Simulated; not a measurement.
# Calculations on CH6BBr

**1. Relaxation**

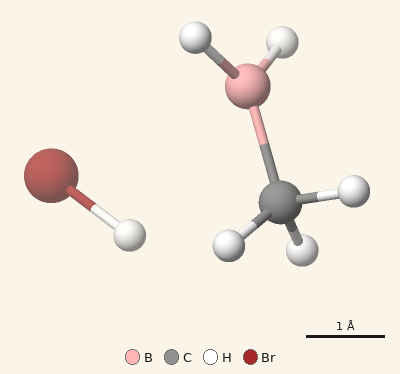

This is the input geometry for a relaxation of CH6BBr. A ball-and-stick model, seen from a free direction.

The run was meant to prepare an end point of a later path (reaction) calculation, from a guessed geometry; whether the relaxed structure still is that end point isn't judged here.

Theory: RKS r2SCAN-D4/def2-SVP.

Input
```yaml
crystal:
  periodic: [false, false, false]
  atoms:
    - { symbol: B, position_ang: [0.010617, 0.122436, 0.254087] }
    - { symbol: C, position_ang: [0.029887, 0.246418, 1.832907] }
    - { symbol: H, position_ang: [-0.921769, 0.037968, 2.349866] }
    - { symbol: H, position_ang: [0.869715, -0.251107, 2.344592] }
    - { symbol: H, position_ang: [0.206708, 1.33251, 1.978081] }
    - { symbol: H, position_ang: [1.043939, -0.012294, -0.36078] }
    - { symbol: H, position_ang: [-1.018941, 0.279247, -0.361156] }
    - { symbol: Br, position_ang: [-0.35634, -3.079864, 0.585527] }
    - { symbol: H, position_ang: [-0.321416, -2.034614, 1.659177] }
basis:
  gaussian: { orbitals: def2-SVP }
hamiltonian:
  xc: r2scan
  dispersion: d4
relax:
  f_tol: 0.03
  max_steps: 50
output:
  orbitals: {}
```

Launched with:
```bash
dft run input.yaml --threads 2 --pin off --max-ram 3072MiB --backend cpu --events-out ev --progress --plain --runs-dir out
```

Question: Where does the relaxation end?

Answer: After 10 geometry steps the energy has fallen by 12.7 kJ/mol. Largest force component: 1.1 eV/Å at the start, 0.016 eV/Å at the end. H9 moves most after the best rigid fit: 0.73 Å. Largest moves by element: H 0.73 Å, Br 0.38 Å, C 0.12 Å, B 0.06 Å. Near-neighbour distances that change, for instance: B1–Br8 3.240 → 2.851 Å, Br8–H9 1.499 → 1.425 Å, B1–C2 1.584 → 1.565 Å. The run took 17 s on 2 threads of Intel(R) Xeon(R) Platinum 8488C (Sapphire Rapids), on a shared host, peak memory 0.16 GiB.

Final geometry:

```xyz
9

B     0.0161    0.0737    0.2949
C     0.0559    0.3622    1.8325
H    -0.8812    0.1642    2.3762
H     0.9094   -0.0774    2.3721
H     0.2048    1.4622    1.8832
H     1.0460   -0.0550   -0.3290
H    -1.0139    0.2043   -0.3282
Br   -0.3289   -2.7551    0.3814
H    -0.4657   -2.7385    1.7992
```

The end point in the same view:

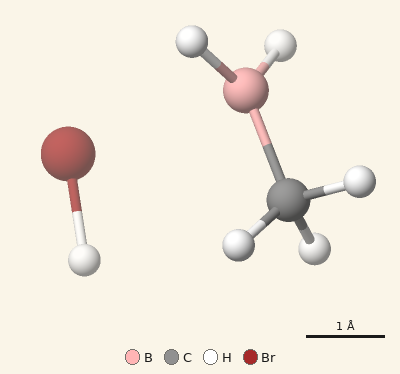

Limits of the set-up: the start holds two separate molecules, 2.3 Å apart at their closest, whose relative position is a soft coordinate.

**2. Relaxation**

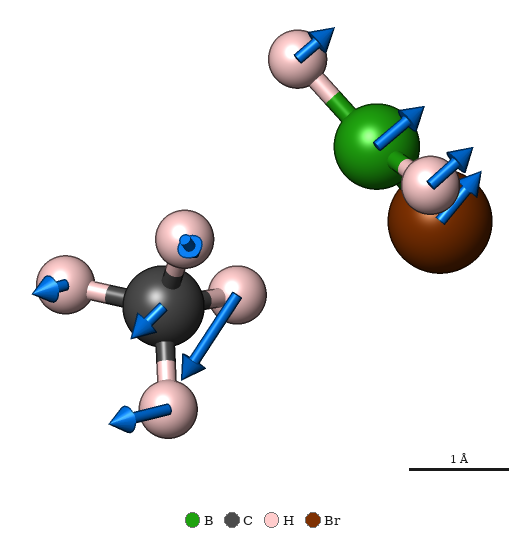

A relaxation of CH₆BBr. The starting structure is drawn; blue arrows show the displacements, 2 times their true length. The two geometries are superimposed by the best rigid fit.

The picture is a ball-and-stick view, seen from a free direction.

The run was meant to prepare an end point of a later path (reaction) calculation, from a guessed geometry; whether the relaxed structure still is that end point isn't judged here.

Computed with RKS r2SCAN-D4/def2-SVP. Settings: no spin polarisation; force threshold 0.03 eV/Å; at most 50 steps.

Which element moves most?

Answer. Hydrogen: up to 0.52 Å, against 0.33 Å for bromine.

What did the optimiser do to the structure, and how much energy did it gain?

Answer. The energy falls by 3.04 kcal/mol in 8 accepted moves (9 points after the start). The largest force component goes from 1.3 to 0.011 eV/Å. The line search rejected the trial step at point 8 of the run, counted from 0. The forces were under the threshold at step 5 (counted from 0), but the run went on from there. An H atom moves most after the best rigid fit: 0.52 Å. Largest moves by element: H 0.52 Å, Br 0.33 Å, B 0.33 Å, C 0.24 Å. Among the contacts that change: B–Br 1.999 → 1.901 Å, C–H 1.109 → 1.099 Å, B–H 1.197 → 1.201 Å. Bond angles that change, for instance: H–B–H 126.3° → 124.3°.

**3. Path**

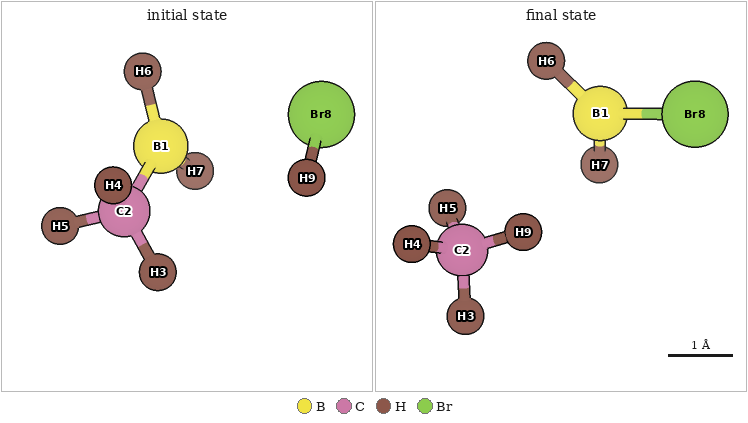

The two relaxed end points of a path for CH6BBr, made up at the start of CH5B and HBr. Style: ball-and-stick. Shown from a free direction.

These are results of RKS r2SCAN-D4/def2-SVP, not measurements.

Set-up: 5 movable images; climbing image; force threshold 0.05 eV/Å; iteration limit 60.

Start:
```xyz
9

B     0.0155    0.0731    0.2946
C     0.0552    0.3629    1.8319
H    -0.8816    0.1643    2.3759
H     0.9092   -0.0753    2.3717
H     0.2029    1.4630    1.8817
H     1.0455   -0.0549   -0.3294
H    -1.0148    0.2021   -0.3285
Br   -0.3264   -2.7560    0.3833
H    -0.4630   -2.7385    1.8011
```

End:
```xyz
9

B    -0.1099   -0.7027   -0.6750
C     0.0150    0.0449    2.6041
H    -0.9393    0.3241    3.0701
H     0.8182    0.0835    3.3520
H     0.2428    0.7491    1.7918
H     1.0115   -0.2744   -0.7156
H    -1.0957   -0.0175   -0.6404
Br   -0.3409   -2.5889   -0.7119
H    -0.0594   -0.9774    2.2072
```

Predict the minimum-energy path and its barrier.

Answer. Forward barrier 0.41 eV, backward barrier 1.24 eV, with image 2 at the top; the reaction energy is −0.83 eV. Breaking: B1–C2 (1.56 → 1.68 at the top → 3.37 Å), Br8–H9 (1.42 → 1.65 at the top → 3.35 Å). Forming: B1–Br8 (2.85 → 2.34 at the top → 1.90 Å), C2–H9 (3.14 → 1.51 at the top → 1.10 Å). The band converged in 13 iterations. The largest component of the band force went from 7.5 to 0.037 eV/Å. The climbing image converged on the top of the path. Its vibrational analysis gives one imaginary mode (637i cm⁻¹), as a transition state must have.

Energies of the converged images:

```
image  path (Å)  E (eV)
    0      0.00   0.000
    1      0.91   0.082
    2      1.81   0.411
    3      2.46  -0.243
    4      3.12  -0.670
    5      3.77  -0.806
    6      4.42  -0.827
```

The geometry at the top of the path:

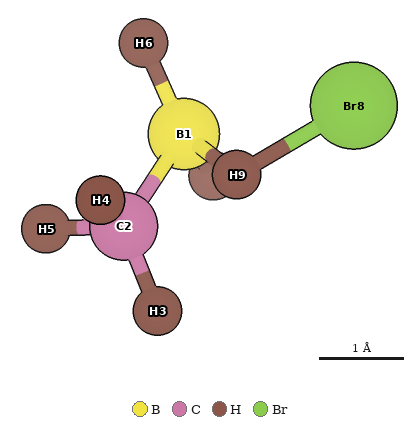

Limits of the set-up: the start holds two separate molecules, 2.9 Å apart at their closest, whose relative position is a soft coordinate.

The run took 97 s on 2 threads of Intel(R) Xeon(R) Platinum 8488C (Sapphire Rapids), with other jobs on the host, peak memory 0.16 GiB.
